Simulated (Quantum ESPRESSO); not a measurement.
## MnPt3: the choice of smearing

Aim: see how far moments and order energies of MnPt3 move with the smearing, and what each rung costs.

Program: Quantum ESPRESSO 7.5. Level of theory: PBEsol; plane waves with GBRV 1.5 PBEsol potentials, no spin-orbit coupling (settings of the first rung). Results are calculated unless marked as measured.

### 1. The starting structure

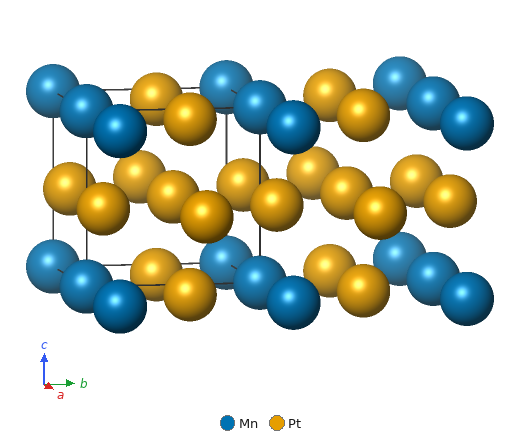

The cell as given, slightly off an axis (manganese blue, platinum orange). 2×2×1 cells are drawn. Some periodic images of atoms are drawn too.

The cell comes from the Crystallography Open Database.

### 2. Rung 1, start ferro +

The input, pw.in:

```
&CONTROL
  calculation = 'scf'
  prefix = 'pwscf'
  outdir = './tmp'
  pseudo_dir = './pseudo'
  disk_io = 'nowf'
/
&SYSTEM
  ibrav = 0
  celldm(1) = 8
  nat = 4
  ntyp = 2
  ecutwfc = 40
  ecutrho = 280
  nbnd = 43
  occupations = 'smearing'
  smearing = 'fd'
  degauss = 0.02204959
  nspin = 2
  starting_magnetization(1) = 0.2333
  starting_magnetization(2) = 0
/
&ELECTRONS
  conv_thr = 8d-09
  electron_maxstep = 150
  mixing_beta = 0.3
/
ATOMIC_SPECIES
Mn     54.9380 mn_pbesol_v1.5.uspp.F.UPF
Pt    195.0840 pt_pbesol_v1.4.uspp.F.UPF
CELL_PARAMETERS alat
   0.9212414857551    0.0000000000000    0.0000000000000
   0.0000000000000    0.9212414857551    0.0000000000000
   0.0000000000000    0.0000000000000    0.9212414857551
ATOMIC_POSITIONS crystal
Mn      0.0000000000    0.0000000000    0.0000000000
Pt      0.0000000000    0.5000000000    0.5000000000
Pt      0.5000000000    0.0000000000    0.5000000000
Pt      0.5000000000    0.5000000000    0.0000000000
K_POINTS automatic
8 8 8 0 0 0
```

The run is started by

```
$ OMP_NUM_THREADS=1 mpirun -n 4 pw.x -nk 4 -in pw.in > pw.out
```

The program printed:

```text
Program PWSCF v.7.5 starts

     Message from routine setup:
     using ibrav=0 with symmetry is DISCOURAGED, use correct ibrav instead

     K-points division:     npool     =       4
     Subspace diagonalization in iterative solution of the eigenvalue problem:

     bravais-lattice index     =            0
     lattice parameter (alat)  =       8.0000  a.u.
     unit-cell volume          =     400.3045 (a.u.)^3
     number of atoms/cell      =            4
     number of atomic types    =            2
     number of electrons       =        63.00
     number of Kohn-Sham states=           43
     kinetic-energy cutoff     =      40.0000  Ry
     charge density cutoff     =     280.0000  Ry
     scf convergence threshold =      8.0E-09
     mixing beta               =       0.3000
     number of iterations used =            8  plain     mixing
     Exchange-correlation= SLA  PW   PSX  PSC
                           (   1   4  10   8   0   0   0)

     celldm(1)=   8.000000  celldm(2)=   0.000000  celldm(3)=   0.000000
     celldm(4)=   0.000000  celldm(5)=   0.000000  celldm(6)=   0.000000

     crystal axes: (cart. coord. in units of alat)
               a(1) = (   0.921241   0.000000   0.000000 )
               a(2) = (   0.000000   0.921241   0.000000 )
               a(3) = (   0.000000   0.000000   0.921241 )

     reciprocal axes: (cart. coord. in units 2 pi/alat)
               b(1) = (  1.085492  0.000000  0.000000 )
               b(2) = (  0.000000  1.085492  0.000000 )
               b(3) = (  0.000000  0.000000  1.085492 )

     PseudoPot. # 1 for Mn read from file:
     mn_pbesol_v1.5.uspp.F.UPF
     Pseudo is Ultrasoft + core correction, Zval = 15.0

     PseudoPot. # 2 for Pt read from file:
     pt_pbesol_v1.4.uspp.F.UPF
     Pseudo is Ultrasoft + core correction, Zval = 16.0

     atomic species   valence    mass     pseudopotential
     Mn               15.00    54.93800     Mn( 1.00)
     Pt               16.00   195.08400     Pt( 1.00)

     Starting magnetic structure
     atomic species   magnetization
     Mn              0.233
     Pt              0.000

     48 Sym. Ops., with inversion, found

   Cartesian axes

     site n.     atom                  positions (alat units)
         1        Mn     tau(   1) = (   0.0000000   0.0000000   0.0000000  )
         2        Pt     tau(   2) = (   0.0000000   0.4606207   0.4606207  )
         3        Pt     tau(   3) = (   0.4606207   0.0000000   0.4606207  )
         4        Pt     tau(   4) = (   0.4606207   0.4606207   0.0000000  )

     number of k points=    35  Fermi-Dirac smearing, width (Ry)=  0.0220
                       cart. coord. in units 2pi/alat
        k(    1) = (   0.0000000   0.0000000   0.0000000), wk =   0.0019531
        k(    2) = (   0.0000000   0.0000000   0.1356865), wk =   0.0117188
        k(    3) = (   0.0000000   0.0000000   0.2713729), wk =   0.0117188
        k(    4) = (   0.0000000   0.0000000   0.4070594), wk =   0.0117188
        k(    5) = (   0.0000000   0.0000000  -0.5427459), wk =   0.0058594
        [... 30 further k-points ...]

     Dense  grid:    31559 G-vectors     FFT dimensions: (  40,  40,  40)

     Smooth grid:    13613 G-vectors     FFT dimensions: (  30,  30,  30)

     Check: negative core charge=   -0.000018
     Generating pointlists ...
     new r_m :   0.2687 (alat units)  2.1497 (a.u.) for type    1
     new r_m :   0.2687 (alat units)  2.1497 (a.u.) for type    2

     Initial potential from superposition of free atoms

     starting charge      60.9999, renormalised to      63.0000

     negative rho (up, down):  2.713E-01 2.716E-01
     Starting wfcs are   49 randomized atomic wfcs

     Self-consistent Calculation

     iteration #  1     ecut=    40.00 Ry     beta= 0.30
     Davidson diagonalization with overlap
     ethr =  1.00E-02,  avg # of iterations =  3.2

     negative rho (up, down):  2.578E-01 2.569E-01

     total energy              =    -842.21812922 Ry
     estimated scf accuracy    <       4.55433110 Ry

     total magnetization       =     2.87 Bohr mag/cell
     absolute magnetization    =     2.93 Bohr mag/cell

     iteration #  2     ecut=    40.00 Ry     beta= 0.30
     Davidson diagonalization with overlap
     ethr =  7.23E-03,  avg # of iterations =  2.0

     negative rho (up, down):  2.573E-01 2.563E-01

     total energy              =    -841.93118776 Ry
     estimated scf accuracy    <       7.75698689 Ry

     total magnetization       =     1.75 Bohr mag/cell
     absolute magnetization    =     1.80 Bohr mag/cell

     [... further iterations left out ...]

     iteration # 18     ecut=    40.00 Ry     beta= 0.30
     Davidson diagonalization with overlap
     ethr =  8.58E-10,  avg # of iterations =  2.0

     negative rho (up, down):  2.498E-01 2.453E-01

     total energy              =    -842.86461525 Ry
     estimated scf accuracy    <       0.00000001 Ry

     total magnetization       =     4.01 Bohr mag/cell
     absolute magnetization    =     4.20 Bohr mag/cell

     iteration # 19     ecut=    40.00 Ry     beta= 0.30
     Davidson diagonalization with overlap
     ethr =  1.71E-11,  avg # of iterations =  2.5

     negative rho (up, down):  2.498E-01 2.453E-01

     Magnetic moment per site  (integrated on atomic sphere of radius R)
     atom   1 (R=0.269)  charge= 13.6771  magn=  3.6113
     atom   2 (R=0.269)  charge= 14.0267  magn=  0.1221
     atom   3 (R=0.269)  charge= 14.0267  magn=  0.1221
     atom   4 (R=0.269)  charge= 14.0267  magn=  0.1221

     End of self-consistent calculation

     [... lines left out ...]
     the Fermi energy is    20.7379 ev

!    total energy              =    -842.86461525 Ry
     estimated scf accuracy    <          7.6E-11 Ry
     smearing contrib. (-TS)   =      -0.06961915 Ry
     internal energy E=F+TS    =    -842.79499610 Ry

     The total energy is F=E-TS. E is the sum of the following terms:
     one-electron contribution =    -158.13735540 Ry
     hartree contribution      =     129.26475464 Ry
     xc contribution           =    -196.41051797 Ry
     ewald contribution        =    -617.51187737 Ry

     total magnetization       =     4.01 Bohr mag/cell
     absolute magnetization    =     4.20 Bohr mag/cell

     convergence has been achieved in  19 iterations

=------------------------------------------------------------------------------=
   JOB DONE.
=------------------------------------------------------------------------------=
```

The job ended after 38 s (4 MPI ranks of Arm Neoverse V1, shared host; peak memory 0.47 GiB).

Spin moment in the atom's sphere by atom:

```csv
atom,spin moment in the atom's sphere (μB)
Mn1,3.61
Pt2,0.12
Pt3,0.12
Pt4,0.12
```

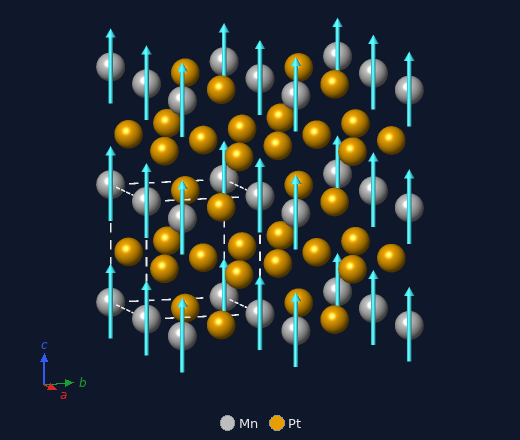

Spin moment in the atom's sphere as arrows, the longest 3.61 μB. Up and down stand for the sign. Arrows give size and sign along the axis of quantisation, drawn up and down the page. 2×2×2 cells are drawn. Some periodic images of atoms are drawn too.

Read from the output:

* magnetization: 4.014 μB
* final state: ferromagnetic

### 3. Rung 1, start antiferro q=(0,1/2,1/2) +-

The wavevector q is in fractions of the reciprocal vectors of the crystal's primitive cell, as the cells of these inputs are built from it; moments change sign between cells as cos(2π q·R).

The input, pw.in:

```
&CONTROL
  calculation = 'scf'
  prefix = 'pwscf'
  outdir = './tmp'
  pseudo_dir = './pseudo'
  disk_io = 'nowf'
/
&SYSTEM
  ibrav = 0
  celldm(1) = 8
  nat = 8
  ntyp = 3
  ecutwfc = 40
  ecutrho = 280
  nbnd = 78
  occupations = 'smearing'
  smearing = 'fd'
  degauss = 0.02204959
  nspin = 2
  starting_magnetization(1) = 0.2333
  starting_magnetization(2) = -0.2333
  starting_magnetization(3) = 0
/
&ELECTRONS
  conv_thr = 1.6d-08
  electron_maxstep = 150
  mixing_beta = 0.3
/
ATOMIC_SPECIES
Mn1    54.9380 mn_pbesol_v1.5.uspp.F.UPF
Mn2    54.9380 mn_pbesol_v1.5.uspp.F.UPF
Pt    195.0840 pt_pbesol_v1.4.uspp.F.UPF
CELL_PARAMETERS alat
   0.9212414857551    0.0000000000000    0.0000000000000
   0.0000000000000    1.8424829715101    0.0000000000000
   0.0000000000000    0.9212414857551    0.9212414857551
ATOMIC_POSITIONS crystal
Mn1     0.0000000000    0.0000000000    0.0000000000
Mn2     0.0000000000    0.5000000000    0.0000000000
Pt      0.0000000000    0.0000000000    0.5000000000
Pt      0.0000000000    0.5000000000    0.5000000000
Pt      0.5000000000    0.7500000000    0.5000000000
Pt      0.5000000000    0.2500000000    0.5000000000
Pt      0.5000000000    0.2500000000    0.0000000000
Pt      0.5000000000    0.7500000000    0.0000000000
K_POINTS automatic
8 4 8 0 0 0
```

The program printed:

```text
     [... lines left out ...]
Program PWSCF v.7.5 starts
     [... lines left out ...]
     number of atoms/cell      =            8
     [... lines left out ...]
     number of electrons       =       126.00
     number of Kohn-Sham states=           78
     kinetic-energy cutoff     =      40.0000  Ry
     charge density cutoff     =     280.0000  Ry
     scf convergence threshold =      1.6E-08
     [... lines left out ...]
     16 Sym. Ops., with inversion, found
     [... lines left out ...]
     number of k points=    45  Fermi-Dirac smearing, width (Ry)=  0.0220
     [... lines left out ...]
     iteration # 18     ecut=    40.00 Ry     beta= 0.30
     [... lines left out ...]
     Magnetic moment per site  (integrated on atomic sphere of radius R)
     atom   1 (R=0.269)  charge= 13.6829  magn=  3.5885
     atom   2 (R=0.269)  charge= 13.6829  magn= -3.5884
     atom   3 (R=0.269)  charge= 14.0246  magn= -0.0000
     atom   4 (R=0.269)  charge= 14.0246  magn= -0.0000
     atom   5 (R=0.269)  charge= 14.0270  magn= -0.0000
     atom   6 (R=0.269)  charge= 14.0270  magn= -0.0000
     atom   7 (R=0.269)  charge= 14.0270  magn= -0.0000
     atom   8 (R=0.269)  charge= 14.0270  magn= -0.0000
     [... lines left out ...]
     the Fermi energy is    20.7231 ev
!    total energy              =   -1685.72896162 Ry
     estimated scf accuracy    <          6.6E-09 Ry
     smearing contrib. (-TS)   =      -0.14429629 Ry
     [... lines left out ...]
     total magnetization       =     0.00 Bohr mag/cell
     absolute magnetization    =     7.79 Bohr mag/cell
     convergence has been achieved in  18 iterations
```

Elapsed: 4.1 min, on 4 MPI ranks; peak memory 1 GiB.

Spin moment in the atom's sphere by atom:

```csv
atom,spin moment in the atom's sphere (μB)
Mn1,3.59
Mn2,-3.59
Pt3,0.00
Pt4,0.00
Pt5,0.00
Pt6,0.00
Pt7,0.00
Pt8,0.00
```

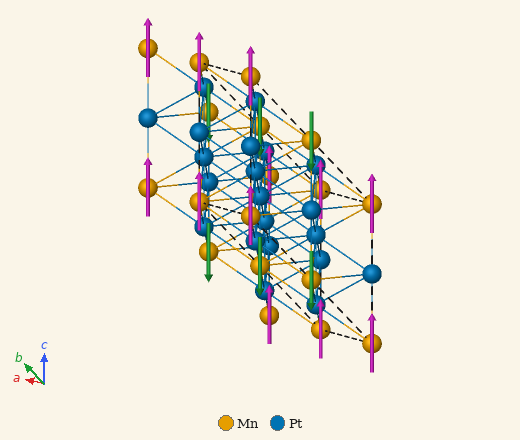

Spin moment in the atom's sphere as arrows, the longest 3.59 μB. Up and down stand for the sign. Arrows give size and sign along the axis of quantisation, drawn up and down the page. The two directions have two colours. 2×1×1 cells are drawn. Some periodic images of atoms are drawn too.

Numbers from this step:

* magnetization: 0 μB
* final state: antiferromagnetic

### 4. Rung 2, start ferro +

The input, pw.in:

```
&CONTROL
  calculation = 'scf'
  prefix = 'pwscf'
  outdir = './tmp'
  pseudo_dir = './pseudo'
  disk_io = 'nowf'
/
&SYSTEM
  ibrav = 0
  celldm(1) = 8
  nat = 4
  ntyp = 2
  ecutwfc = 40
  ecutrho = 280
  nbnd = 43
  occupations = 'smearing'
  smearing = 'fd'
  degauss = 0.00734986
  nspin = 2
  starting_magnetization(1) = 0.2333
  starting_magnetization(2) = 0
/
&ELECTRONS
  conv_thr = 8d-09
  electron_maxstep = 150
  mixing_beta = 0.3
/
ATOMIC_SPECIES
Mn     54.9380 mn_pbesol_v1.5.uspp.F.UPF
Pt    195.0840 pt_pbesol_v1.4.uspp.F.UPF
CELL_PARAMETERS alat
   0.9212414857551    0.0000000000000    0.0000000000000
   0.0000000000000    0.9212414857551    0.0000000000000
   0.0000000000000    0.0000000000000    0.9212414857551
ATOMIC_POSITIONS crystal
Mn      0.0000000000    0.0000000000    0.0000000000
Pt      0.0000000000    0.5000000000    0.5000000000
Pt      0.5000000000    0.0000000000    0.5000000000
Pt      0.5000000000    0.5000000000    0.0000000000
K_POINTS automatic
8 8 8 0 0 0
```

The program printed:

```text
     [... lines left out ...]
Program PWSCF v.7.5 starts
     [... lines left out ...]
     number of atoms/cell      =            4
     [... lines left out ...]
     number of electrons       =        63.00
     number of Kohn-Sham states=           43
     kinetic-energy cutoff     =      40.0000  Ry
     charge density cutoff     =     280.0000  Ry
     scf convergence threshold =      8.0E-09
     [... lines left out ...]
     48 Sym. Ops., with inversion, found
     [... lines left out ...]
     number of k points=    35  Fermi-Dirac smearing, width (Ry)=  0.0073
     [... lines left out ...]
     iteration # 14     ecut=    40.00 Ry     beta= 0.30
     [... lines left out ...]
     Magnetic moment per site  (integrated on atomic sphere of radius R)
     atom   1 (R=0.269)  charge= 13.6794  magn=  3.7378
     atom   2 (R=0.269)  charge= 14.0264  magn=  0.1431
     atom   3 (R=0.269)  charge= 14.0264  magn=  0.1431
     atom   4 (R=0.269)  charge= 14.0264  magn=  0.1431
     [... lines left out ...]
     the Fermi energy is    20.6095 ev
!    total energy              =    -842.83439185 Ry
     estimated scf accuracy    <          2.5E-09 Ry
     smearing contrib. (-TS)   =      -0.00732552 Ry
     [... lines left out ...]
     total magnetization       =     4.19 Bohr mag/cell
     absolute magnetization    =     4.41 Bohr mag/cell
     convergence has been achieved in  14 iterations
```

It took 28 s on 4 MPI ranks; peak memory 0.47 GiB; 1.9 min of CPU time.

Read from the output:

```yaml
magnetization: 4.188 μB
final_state: ferromagnetic
largest_moment: 3.738 μB
```

### 5. Rung 2, start antiferro q=(0,1/2,1/2) +-

The input, pw.in:

```
&CONTROL
  calculation = 'scf'
  prefix = 'pwscf'
  outdir = './tmp'
  pseudo_dir = './pseudo'
  disk_io = 'nowf'
/
&SYSTEM
  ibrav = 0
  celldm(1) = 8
  nat = 8
  ntyp = 3
  ecutwfc = 40
  ecutrho = 280
  nbnd = 78
  occupations = 'smearing'
  smearing = 'fd'
  degauss = 0.00734986
  nspin = 2
  starting_magnetization(1) = 0.2333
  starting_magnetization(2) = -0.2333
  starting_magnetization(3) = 0
/
&ELECTRONS
  conv_thr = 1.6d-08
  electron_maxstep = 150
  mixing_beta = 0.3
/
ATOMIC_SPECIES
Mn1    54.9380 mn_pbesol_v1.5.uspp.F.UPF
Mn2    54.9380 mn_pbesol_v1.5.uspp.F.UPF
Pt    195.0840 pt_pbesol_v1.4.uspp.F.UPF
CELL_PARAMETERS alat
   0.9212414857551    0.0000000000000    0.0000000000000
   0.0000000000000    1.8424829715101    0.0000000000000
   0.0000000000000    0.9212414857551    0.9212414857551
ATOMIC_POSITIONS crystal
Mn1     0.0000000000    0.0000000000    0.0000000000
Mn2     0.0000000000    0.5000000000    0.0000000000
Pt      0.0000000000    0.0000000000    0.5000000000
Pt      0.0000000000    0.5000000000    0.5000000000
Pt      0.5000000000    0.7500000000    0.5000000000
Pt      0.5000000000    0.2500000000    0.5000000000
Pt      0.5000000000    0.2500000000    0.0000000000
Pt      0.5000000000    0.7500000000    0.0000000000
K_POINTS automatic
8 4 8 0 0 0
```

The program printed:

```text
     [... lines left out ...]
Program PWSCF v.7.5 starts
     [... lines left out ...]
     number of atoms/cell      =            8
     [... lines left out ...]
     number of electrons       =       126.00
     number of Kohn-Sham states=           78
     kinetic-energy cutoff     =      40.0000  Ry
     charge density cutoff     =     280.0000  Ry
     scf convergence threshold =      1.6E-08
     [... lines left out ...]
     16 Sym. Ops., with inversion, found
     [... lines left out ...]
     number of k points=    45  Fermi-Dirac smearing, width (Ry)=  0.0073
     [... lines left out ...]
     iteration # 15     ecut=    40.00 Ry     beta= 0.30
     [... lines left out ...]
     Magnetic moment per site  (integrated on atomic sphere of radius R)
     atom   1 (R=0.269)  charge= 13.6805  magn=  3.7220
     atom   2 (R=0.269)  charge= 13.6805  magn= -3.7220
     atom   3 (R=0.269)  charge= 14.0259  magn=  0.0000
     atom   4 (R=0.269)  charge= 14.0259  magn=  0.0000
     atom   5 (R=0.269)  charge= 14.0303  magn=  0.0000
     atom   6 (R=0.269)  charge= 14.0303  magn=  0.0000
     atom   7 (R=0.269)  charge= 14.0303  magn=  0.0000
     atom   8 (R=0.269)  charge= 14.0303  magn=  0.0000
     [... lines left out ...]
     the Fermi energy is    20.6582 ev
!    total energy              =   -1685.66527622 Ry
     estimated scf accuracy    <          6.1E-09 Ry
     smearing contrib. (-TS)   =      -0.01557315 Ry
     [... lines left out ...]
     total magnetization       =     0.00 Bohr mag/cell
     absolute magnetization    =     8.11 Bohr mag/cell
     convergence has been achieved in  15 iterations
```

Run time: 3.6 min. Hardware: 4 MPI ranks; peak memory 1 GiB.

Numbers from this step:

```yaml
magnetization: 0 μB
final_state: antiferromagnetic
largest_moment: 3.722 μB
```

### 6. Rung 3, start ferro +

The input, pw.in:

```
&CONTROL
  calculation = 'scf'
  prefix = 'pwscf'
  outdir = './tmp'
  pseudo_dir = './pseudo'
  disk_io = 'nowf'
/
&SYSTEM
  ibrav = 0
  celldm(1) = 8
  nat = 4
  ntyp = 2
  ecutwfc = 40
  ecutrho = 280
  nbnd = 43
  occupations = 'smearing'
  smearing = 'fd'
  degauss = 0.00183747
  nspin = 2
  starting_magnetization(1) = 0.2333
  starting_magnetization(2) = 0
/
&ELECTRONS
  conv_thr = 8d-09
  electron_maxstep = 150
  mixing_beta = 0.3
/
ATOMIC_SPECIES
Mn     54.9380 mn_pbesol_v1.5.uspp.F.UPF
Pt    195.0840 pt_pbesol_v1.4.uspp.F.UPF
CELL_PARAMETERS alat
   0.9212414857551    0.0000000000000    0.0000000000000
   0.0000000000000    0.9212414857551    0.0000000000000
   0.0000000000000    0.0000000000000    0.9212414857551
ATOMIC_POSITIONS crystal
Mn      0.0000000000    0.0000000000    0.0000000000
Pt      0.0000000000    0.5000000000    0.5000000000
Pt      0.5000000000    0.0000000000    0.5000000000
Pt      0.5000000000    0.5000000000    0.0000000000
K_POINTS automatic
8 8 8 0 0 0
```

The program printed:

```text
     [... lines left out ...]
Program PWSCF v.7.5 starts
     [... lines left out ...]
     number of atoms/cell      =            4
     [... lines left out ...]
     number of electrons       =        63.00
     number of Kohn-Sham states=           43
     kinetic-energy cutoff     =      40.0000  Ry
     charge density cutoff     =     280.0000  Ry
     scf convergence threshold =      8.0E-09
     [... lines left out ...]
     48 Sym. Ops., with inversion, found
     [... lines left out ...]
     number of k points=    35  Fermi-Dirac smearing, width (Ry)=  0.0018
     [... lines left out ...]
     iteration # 15     ecut=    40.00 Ry     beta= 0.30
     [... lines left out ...]
     Magnetic moment per site  (integrated on atomic sphere of radius R)
     atom   1 (R=0.269)  charge= 13.6819  magn=  3.7575
     atom   2 (R=0.269)  charge= 14.0253  magn=  0.1393
     atom   3 (R=0.269)  charge= 14.0253  magn=  0.1393
     atom   4 (R=0.269)  charge= 14.0253  magn=  0.1393
     [... lines left out ...]
     the Fermi energy is    20.5908 ev
!    total energy              =    -842.83127014 Ry
     estimated scf accuracy    <          2.6E-09 Ry
     smearing contrib. (-TS)   =      -0.00029409 Ry
     [... lines left out ...]
     total magnetization       =     4.19 Bohr mag/cell
     absolute magnetization    =     4.43 Bohr mag/cell
     convergence has been achieved in  15 iterations
```

It took 30 s on 4 MPI ranks; peak memory 0.48 GiB; 2 min of CPU time.

Read from the output:

```
magnetization  : 4.192 μB
final state    : ferromagnetic
largest moment : 3.757 μB
```

(Part 1 of 3 ends here.)

[Logs and program files are shortened in this print: banners, set-up blocks, solver, clock and traceback lines can be left out without a mark of their own.]

[Logs are printed without paths, hosts, clocks, repeated set-up lines and the standing remarks that a program may print on its own settings, such as how far it seeks lower states.]

[Hosts, paths, dates, database ids (printed as entryN), source tags and the programs' standing remarks are cut or masked in the printed files.]

[Where a cell is said to come from a database of computed structures, the database is the Materials Project.]
